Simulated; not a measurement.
## Molecular dynamics of Os₁₂H (part 1 of 3)

The run: molecular dynamics of Os₁₂H (defect cell, 13 atoms in the cell). Method and program: DFT LDA, scalar-relativistic, plane waves, PAW, no spin polarisation.

It belongs to a series of runs on one base structure; here: dynamics from the start. Figures and captions count atoms from 1; the log counts them from 0 in places.

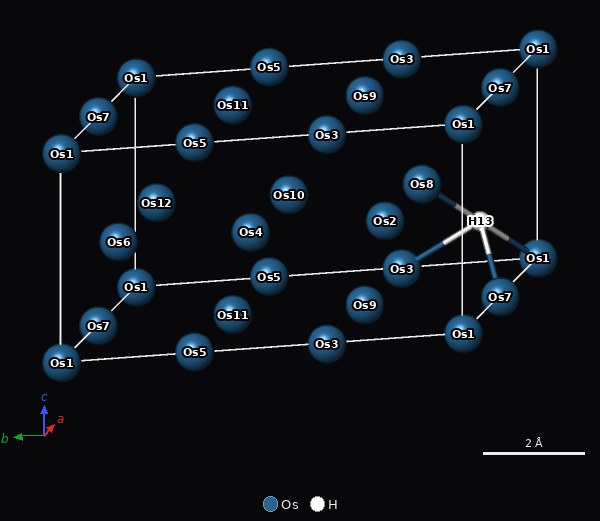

*The structure as given in the input (ball-and-stick view of the cell of the calculation, seen at an oblique angle; bonded neighbours outside the cell are drawn too; atoms are numbered from 1 in the order of the input).*

Key numbers

```json
{"quantity": "outcome", "value": "finished"}
{"quantity": "mean temperature over the second half", "value": "1155 K"}
{"quantity": "trajectory", "value": "200 steps, 150 fs"}
{"quantity": "ensemble", "value": "nvt_nose_hoover"}
{"quantity": "temperature in the input", "value": "1500.0 K"}
{"quantity": "time step", "value": "0.75 fs"}
{"quantity": "electrons treated", "value": "193"}
{"quantity": "potential energy (free energy of the electrons) (last step)", "value": "−133433.7497 eV"}
{"quantity": "Fermi energy (last step)", "value": "25.803 eV"}
{"quantity": "largest force (length of the vector) (last step)", "value": "4.247 eV/Å"}
{"quantity": "hardware", "value": "2 threads of Arm Neoverse V2, 24 GiB of memory available, shared host"}
{"quantity": "wall time", "value": "16 min (CPU time 31 min)"}
{"quantity": "peak memory", "value": "0.65 GiB"}
```

Notes

Spin–orbit coupling is left out, which matters for Os. The k-point mesh is coarse for a cell of this size, so the results may not be converged. So short a trajectory is not equilibrated.

Input
```yaml
crystal:
  lattice:
    - [5.48, 0.0, 0.0]
    - [-4.11, 7.118729, 0.0]
    - [0.0, 0.0, 4.32646]
  atoms:
    - { symbol: Os, position: [0.00517928, -0.00193097, -0.00523497] }
    - { symbol: Os, position: [0.17491654, 0.2246072, 0.50381748] }
    - { symbol: Os, position: [0.00337226, 0.33741315, -0.00700797] }
    - { symbol: Os, position: [0.16738743, 0.55758545, 0.49800093] }
    - { symbol: Os, position: [-0.00104157, 0.66619298, 0.002306] }
    - { symbol: Os, position: [0.16471648, 0.88571851, 0.4988074] }
    - { symbol: Os, position: [0.492263, -0.00310026, -0.00511462] }
    - { symbol: Os, position: [0.66200922, 0.22337591, 0.50389758] }
    - { symbol: Os, position: [0.50246026, 0.33576009, -9.503e-05] }
    - { symbol: Os, position: [0.66816412, 0.55529632, 0.49652479] }
    - { symbol: Os, position: [0.49970185, 0.66390045, 0.00067399] }
    - { symbol: Os, position: [0.66377359, 0.88411141, 0.5057488] }
    - { symbol: H, position: [0.83381365, 0.11068777, 0.24903603] }
basis:
  ecutwfc: 420.0
kpoints:
  mp_grid: { grid: [3, 2, 3] }
hamiltonian:
  xc: lda
scf:
  occupations: { method: fermi_dirac, width: 0.1 }
  lower_state_search: "off"
md:
  timestep: 0.75
  n_steps: 200
  ensemble: nvt_nose_hoover
  temperature: 1500.0
  initial_velocities: maxwell_boltzmann
  seed: 381558
  nose_hoover: { tau: 50.0, chain_length: 3 }
```

Launched with:
```bash
dft run input.yaml --threads 2 --pin off --max-ram 5120MiB --backend cpu --events-out ev --progress --plain --runs-dir out
```

Log
```
Warning: md: disabling space-group detection — thermal motion breaks the input geometry's symmetry, so no spatial operation reduces the k-mesh or symmetrises the density; time reversal is kept, so that k and −k are solved as one point where they differ and the mesh holds both, and exact exchange and, on two spinor components, a DFT+U term hold to it where the run has them: on two components no moment then forms, and a state that bears one, which a typed moment (crystal.atoms[].spin; refused beside efield: under a hybrid functional) reaches, can lie lower, under hf by electronvolts; crystal.symmetry.detect: false (a key that needs symmetry detection or time reversal refuses this as the deck is read) with time_reversal: false beside it drops time reversal too
Engine: dft, aarch64-unknown-linux-gnu
Pseudopotentials: kind: paw
Pseudopotential: Os, paw, valence charge 16, recommended cutoff 420 eV (normal), Os.paw
Pseudopotential: H, paw, valence charge 1, recommended cutoff 420 eV (normal), H.paw
Functional definition: SPW92
  exchange = slater_x
  correlation = pw_c
Crystal: 13 atoms, lattice volume = 168.778 Å³
Basis set: ecut = 420 eV, 3299 PW (Γ)
Bands: 116, of which v1, the nominal top of the filled ones, is band 97 counted from 1 (96 counted from 0)
Symmetry: 1 space group operations
k-points: 10 of 18 (time reversal used)
Non-local potential: Os, projectors of the file, l = 0: 3, l = 1: 2, l = 2: 2, l = 3: 1
Non-local potential: H, projectors of the file, l = 0: 2, l = 1: 1
PAW form: soft (Blöchl's): semilocal exchange-correlation on the pseudo side does not see the compensation charge
PAW frozen core: Os, regenerated for the run's functional, and the local potential with it (the file was generated under x = pbe(κ = 0.804, μ = 0.2195149727645171), c = pbe(β = 0.06672455060314922))
PAW one-centre angular grid: Os, 590 points (default); XC on 64 Gauss nodes
PAW one-centre angular grid: H, 110 points (default); XC on 64 Gauss nodes
Initial density: superposition of atomic densities (neutral atoms: chi_scale 0, normalization atom), corrected by the library's trained network
Initial wavefunctions: pseudopotential atomic-orbital guess
Functional: x = slater, c = lda
SCF iter   1: F=—  HF=-133436.128652 eV  |F-HF|=—  |Δ(HF+E_count)|=         —  Δρ=1.31e-2  dr2=1.03e-1  ethr=1.77e-3  ⟨swp⟩=5.0  Hψ=3609  notcnv=0
preconditioner: auto → Kerker (q_TF=auto, 2.790 Å⁻¹)  [metal: Δε(μ)=0.177 eV  Ē_g=6.198 eV  σ=0.100 eV  W_gap=0.40  n_scr=64 (ndim 8)  ℏωp=28.2 eV  f_vac=0.000  D(μ)=6.57/eV (n_scr^D=50)]
SCF iter   2: F=—  HF=-133436.125880 eV  |F-HF|=—  |Δ(HF+E_count)|=   2.77e-3  Δρ=7.35e-3  dr2=3.40e-2  ethr=5.31e-5  ⟨swp⟩=1.9  Hψ=1360  notcnv=0
SCF iter   3: F=—  HF=-133436.123529 eV  |F-HF|=—  |Δ(HF+E_count)|=   2.35e-3  Δρ=5.08e-4  dr2=3.47e-4  ethr=1.76e-5  ⟨swp⟩=2.0  Hψ=1178  notcnv=0
SCF iter   4: F=—  HF=-133436.123474 eV  |F-HF|=—  |Δ(HF+E_count)|=   5.48e-5  Δρ=9.91e-5  dr2=1.27e-5  ethr=1.80e-7  ⟨swp⟩=2.0  Hψ=1642  notcnv=0
SCF iter   5: F=—  HF=-133436.123678 eV  |F-HF|=—  |Δ(HF+E_count)|=   2.03e-4  Δρ=1.99e-5  dr2=1.48e-6  ethr=6.58e-9  ⟨swp⟩=2.0  Hψ=1580  notcnv=0
SCF iter   6: F=—  HF=-133436.123677 eV  |F-HF|=—  |Δ(HF+E_count)|=   2.42e-7  Δρ=3.98e-6  dr2=8.55e-8  ethr=7.68e-10  ⟨swp⟩=2.4  Hψ=1616  notcnv=0
SCF iter   7: F=-133436.123677 eV  HF=-133436.123677 eV  |F-HF|=3.09e-9  |Δ(HF+E_count)|=   1.22e-8  Δρ=9.26e-7  dr2=3.71e-9  ethr=6.74e-12  ⟨swp⟩=4.0  Hψ=3583  notcnv=0
SCF 1 converged in 7 iterations: F = -133436.123677 eV  dr2 = 3.71e-9
  greatest PAW one-centre occupation: 1.000 electrons in one spin orbital (limit 2), on the Os atom at site 5 (counted from 0), in its partial waves of l = 0
md step     0: t =     0.00 fs  T =  1500.0 K  F+E_penalty+E_count = -133436.12367731 eV  E_kin = 2.326680 eV  conserved = -133433.79699732 eV  (7 SCF iters)
Initial density: handed on by an earlier stage of this run
Initial wavefunctions: those handed on with the density
iter 1 solved again at ethr=6.51e-7 eV; its pass at ethr=3.10e-3 eV (dr2=1.26e-3 eV) is discarded
SCF iter   1: F=—  HF=-133436.121122 eV  |F-HF|=—  |Δ(HF+E_count)|=         —  Δρ=9.08e-4  dr2=1.30e-3  ethr=6.51e-7  ⟨swp⟩=2.2  Hψ=4643  notcnv=0
preconditioner: auto → Kerker (q_TF=auto, 2.790 Å⁻¹)  [metal: Δε(μ)=0.165 eV  Ē_g=6.196 eV  σ=0.100 eV  W_gap=0.38  n_scr=64 (ndim 8)  ℏωp=28.2 eV  f_vac=0.000  D(μ)=6.62/eV (n_scr^D=50)]
SCF iter   2: F=—  HF=-133436.120916 eV  |F-HF|=—  |Δ(HF+E_count)|=   2.06e-4  Δρ=5.52e-4  dr2=5.04e-4  ethr=6.51e-7  ⟨swp⟩=2.0  Hψ=1171  notcnv=0
SCF iter   3: F=—  HF=-133436.120774 eV  |F-HF|=—  |Δ(HF+E_count)|=   1.42e-4  Δρ=4.85e-5  dr2=3.84e-6  ethr=2.61e-7  ⟨swp⟩=2.0  Hψ=1639  notcnv=0
SCF iter   4: F=—  HF=-133436.120953 eV  |F-HF|=—  |Δ(HF+E_count)|=   1.79e-4  Δρ=8.59e-6  dr2=1.81e-7  ethr=1.99e-9  ⟨swp⟩=2.0  Hψ=1624  notcnv=0
iter 5 did not close the SCF: its close was put off for the readings that it lacked (scf_convergence_deferred on its scf_iter line)
SCF iter   5: F=-133436.120953 eV  HF=-133436.120953 eV  |F-HF|=1.06e-8  |Δ(HF+E_count)|=   2.63e-8  Δρ=1.68e-6  dr2=1.28e-8  ethr=9.37e-11  ⟨swp⟩=2.3  Hψ=1630  notcnv=0
SCF iter   6: F=-133436.120953 eV  HF=-133436.120953 eV  |F-HF|=3.78e-10  |Δ(HF+E_count)|=   2.07e-9  Δρ=3.26e-7  dr2=4.60e-10  ethr=6.62e-12  ⟨swp⟩=1.9  Hψ=3201  notcnv=0
SCF 2 converged in 6 iterations: F = -133436.120953 eV  dr2 = 4.60e-10
  greatest PAW one-centre occupation: 1.000 electrons in one spin orbital (limit 2), on the Os atom at site 8 (counted from 0), in its partial waves of l = 0
md step     1: t =     0.75 fs  T =  1498.2 K  F+E_penalty+E_count = -133436.12095311 eV  E_kin = 2.323962 eV  conserved = -133433.79699084 eV  (6 SCF iters)
[... from here on the SCF iterations and repeated set-up lines of each step are left out, up to the last step ...]
SCF 3 converged in 6 iterations: F = -133436.113408 eV  dr2 = 4.92e-10
md step     2: t =     1.50 fs  T =  1493.4 K  F+E_penalty+E_count = -133436.11340802 eV  E_kin = 2.316432 eV  conserved = -133433.79697785 eV  (6 SCF iters)
md step     3: t =     2.25 fs  T =  1485.6 K  F+E_penalty+E_count = -133436.10125964 eV  E_kin = 2.304310 eV  conserved = -133433.79695772 eV  (6 SCF iters)
md step     4: t =     3.00 fs  T =  1475.0 K  F+E_penalty+E_count = -133436.08485003 eV  E_kin = 2.287945 eV  conserved = -133433.79692977 eV  (6 SCF iters)
md step     5: t =     3.75 fs  T =  1462.1 K  F+E_penalty+E_count = -133436.06465147 eV  E_kin = 2.267816 eV  conserved = -133433.79689381 eV  (3 SCF iters)
md step     6: t =     4.50 fs  T =  1447.0 K  F+E_penalty+E_count = -133436.04126540 eV  E_kin = 2.244533 eV  conserved = -133433.79685036 eV  (3 SCF iters)
md step     7: t =     5.25 fs  T =  1430.5 K  F+E_penalty+E_count = -133436.01540782 eV  E_kin = 2.218819 eV  conserved = -133433.79680129 eV  (3 SCF iters)
md step     8: t =     6.00 fs  T =  1412.8 K  F+E_penalty+E_count = -133435.98787564 eV  E_kin = 2.191477 eV  conserved = -133433.79675015 eV  (3 SCF iters)
md step     9: t =     6.75 fs  T =  1394.7 K  F+E_penalty+E_count = -133435.95949176 eV  E_kin = 2.163337 eV  conserved = -133433.79670165 eV  (2 SCF iters)
md step    10: t =     7.50 fs  T =  1376.5 K  F+E_penalty+E_count = -133435.93103273 eV  E_kin = 2.135179 eV  conserved = -133433.79666080 eV  (6 SCF iters)
md step    11: t =     8.25 fs  T =  1358.8 K  F+E_penalty+E_count = -133435.90314954 eV  E_kin = 2.107662 eV  conserved = -133433.79663203 eV  (3 SCF iters)
md step    12: t =     9.00 fs  T =  1341.8 K  F+E_penalty+E_count = -133435.87629810 eV  E_kin = 2.081246 eV  conserved = -133433.79661841 eV  (3 SCF iters)
md step    13: t =     9.75 fs  T =  1325.6 K  F+E_penalty+E_count = -133435.85069462 eV  E_kin = 2.056156 eV  conserved = -133433.79662054 eV  (3 SCF iters)
md step    14: t =    10.50 fs  T =  1310.3 K  F+E_penalty+E_count = -133435.82630689 eV  E_kin = 2.032371 eV  conserved = -133433.79663661 eV  (2 SCF iters)
md step    15: t =    11.25 fs  T =  1295.6 K  F+E_penalty+E_count = -133435.80288111 eV  E_kin = 2.009648 eV  conserved = -133433.79666302 eV  (3 SCF iters)
md step    16: t =    12.00 fs  T =  1281.4 K  F+E_penalty+E_count = -133435.77999471 eV  E_kin = 1.987575 eV  conserved = -133433.79669548 eV  (3 SCF iters)
md step    17: t =    12.75 fs  T =  1267.2 K  F+E_penalty+E_count = -133435.75711953 eV  E_kin = 1.965634 eV  conserved = -133433.79673029 eV  (3 SCF iters)
md step    18: t =    13.50 fs  T =  1252.8 K  F+E_penalty+E_count = -133435.73368088 eV  E_kin = 1.943260 eV  conserved = -133433.79676472 eV  (2 SCF iters)
md step    19: t =    14.25 fs  T =  1237.7 K  F+E_penalty+E_count = -133435.70910364 eV  E_kin = 1.919885 eV  conserved = -133433.79679707 eV  (3 SCF iters)
md step    20: t =    15.00 fs  T =  1221.7 K  F+E_penalty+E_count = -133435.68284344 eV  E_kin = 1.894970 eV  conserved = -133433.79682624 eV  (6 SCF iters)
md step    21: t =    15.75 fs  T =  1204.3 K  F+E_penalty+E_count = -133435.65440647 eV  E_kin = 1.868028 eV  conserved = -133433.79685146 eV  (3 SCF iters)
md step    22: t =    16.50 fs  T =  1185.4 K  F+E_penalty+E_count = -133435.62336381 eV  E_kin = 1.838634 eV  conserved = -133433.79687199 eV  (3 SCF iters)
md step    23: t =    17.25 fs  T =  1164.6 K  F+E_penalty+E_count = -133435.58936518 eV  E_kin = 1.806442 eV  conserved = -133433.79688702 eV  (3 SCF iters)
md step    24: t =    18.00 fs  T =  1141.9 K  F+E_penalty+E_count = -133435.55215475 eV  E_kin = 1.771202 eV  conserved = -133433.79689551 eV  (3 SCF iters)
md step    25: t =    18.75 fs  T =  1117.1 K  F+E_penalty+E_count = -133435.51158909 eV  E_kin = 1.732773 eV  conserved = -133433.79689620 eV  (3 SCF iters)
md step    26: t =    19.50 fs  T =  1090.3 K  F+E_penalty+E_count = -133435.46765494 eV  E_kin = 1.691145 eV  conserved = -133433.79688811 eV  (3 SCF iters)
md step    27: t =    20.25 fs  T =  1061.5 K  F+E_penalty+E_count = -133435.42048350 eV  E_kin = 1.646451 eV  conserved = -133433.79687082 eV  (3 SCF iters)
md step    28: t =    21.00 fs  T =  1030.9 K  F+E_penalty+E_count = -133435.37035755 eV  E_kin = 1.598972 eV  conserved = -133433.79684436 eV  (3 SCF iters)
md step    29: t =    21.75 fs  T =   998.7 K  F+E_penalty+E_count = -133435.31770785 eV  E_kin = 1.549139 eV  conserved = -133433.79680927 eV  (2 SCF iters)
md step    30: t =    22.50 fs  T =   965.4 K  F+E_penalty+E_count = -133435.26309691 eV  E_kin = 1.497509 eV  conserved = -133433.79676771 eV  (6 SCF iters)
md step    31: t =    23.25 fs  T =   931.4 K  F+E_penalty+E_count = -133435.20718977 eV  E_kin = 1.444743 eV  conserved = -133433.79672243 eV  (3 SCF iters)
md step    32: t =    24.00 fs  T =   897.1 K  F+E_penalty+E_count = -133435.15071399 eV  E_kin = 1.391562 eV  conserved = -133433.79667601 eV  (3 SCF iters)
md step    33: t =    24.75 fs  T =   863.1 K  F+E_penalty+E_count = -133435.09441271 eV  E_kin = 1.338704 eV  conserved = -133433.79663155 eV  (3 SCF iters)
md step    34: t =    25.50 fs  T =   829.6 K  F+E_penalty+E_count = -133435.03899553 eV  E_kin = 1.286871 eV  conserved = -133433.79659211 eV  (3 SCF iters)
md step    35: t =    26.25 fs  T =   797.3 K  F+E_penalty+E_count = -133434.98509115 eV  E_kin = 1.236687 eV  conserved = -133433.79656029 eV  (3 SCF iters)
md step    36: t =    27.00 fs  T =   766.3 K  F+E_penalty+E_count = -133434.93320420 eV  E_kin = 1.188653 eV  conserved = -133433.79653841 eV  (3 SCF iters)
md step    37: t =    27.75 fs  T =   737.0 K  F+E_penalty+E_count = -133434.88367814 eV  E_kin = 1.143108 eV  conserved = -133433.79652839 eV  (3 SCF iters)
md step    38: t =    28.50 fs  T =   709.3 K  F+E_penalty+E_count = -133434.83666713 eV  E_kin = 1.100205 eV  conserved = -133433.79653134 eV  (2 SCF iters)
md step    39: t =    29.25 fs  T =   683.3 K  F+E_penalty+E_count = -133434.79212148 eV  E_kin = 1.059893 eV  conserved = -133433.79654689 eV  (3 SCF iters)
md step    40: t =    30.00 fs  T =   658.8 K  F+E_penalty+E_count = -133434.74979258 eV  E_kin = 1.021926 eV  conserved = -133433.79657314 eV  (6 SCF iters)
md step    41: t =    30.75 fs  T =   635.6 K  F+E_penalty+E_count = -133434.70926117 eV  E_kin = 0.985886 eV  conserved = -133433.79660688 eV  (3 SCF iters)
md step    42: t =    31.50 fs  T =   613.3 K  F+E_penalty+E_count = -133434.66998798 eV  E_kin = 0.951233 eV  conserved = -133433.79664389 eV  (3 SCF iters)
md step    43: t =    32.25 fs  T =   591.4 K  F+E_penalty+E_count = -133434.63138030 eV  E_kin = 0.917373 eV  conserved = -133433.79667958 eV  (3 SCF iters)
md step    44: t =    33.00 fs  T =   569.7 K  F+E_penalty+E_count = -133434.59286438 eV  E_kin = 0.883726 eV  conserved = -133433.79670969 eV  (3 SCF iters)
md step    45: t =    33.75 fs  T =   547.9 K  F+E_penalty+E_count = -133434.55395378 eV  E_kin = 0.849797 eV  conserved = -133433.79673061 eV  (3 SCF iters)
md step    46: t =    34.50 fs  T =   525.6 K  F+E_penalty+E_count = -133434.51430778 eV  E_kin = 0.815231 eV  conserved = -133433.79673942 eV  (2 SCF iters)
md step    47: t =    35.25 fs  T =   502.8 K  F+E_penalty+E_count = -133434.47377877 eV  E_kin = 0.779861 eV  conserved = -133433.79673388 eV  (3 SCF iters)
md step    48: t =    36.00 fs  T =   479.5 K  F+E_penalty+E_count = -133434.43244904 eV  E_kin = 0.743750 eV  conserved = -133433.79671229 eV  (3 SCF iters)
md step    49: t =    36.75 fs  T =   455.9 K  F+E_penalty+E_count = -133434.39065519 eV  E_kin = 0.707211 eV  conserved = -133433.79667428 eV  (3 SCF iters)
md step    50: t =    37.50 fs  T =   432.5 K  F+E_penalty+E_count = -133434.34899089 eV  E_kin = 0.670814 eV  conserved = -133433.79662173 eV  (6 SCF iters)
md step    51: t =    38.25 fs  T =   409.6 K  F+E_penalty+E_count = -133434.30827268 eV  E_kin = 0.635354 eV  conserved = -133433.79656005 eV  (3 SCF iters)
md step    52: t =    39.00 fs  T =   388.0 K  F+E_penalty+E_count = -133434.26945369 eV  E_kin = 0.601763 eV  conserved = -133433.79649836 eV  (3 SCF iters)
md step    53: t =    39.75 fs  T =   368.1 K  F+E_penalty+E_count = -133434.23348279 eV  E_kin = 0.570976 eV  conserved = -133433.79644813 eV  (3 SCF iters)
```
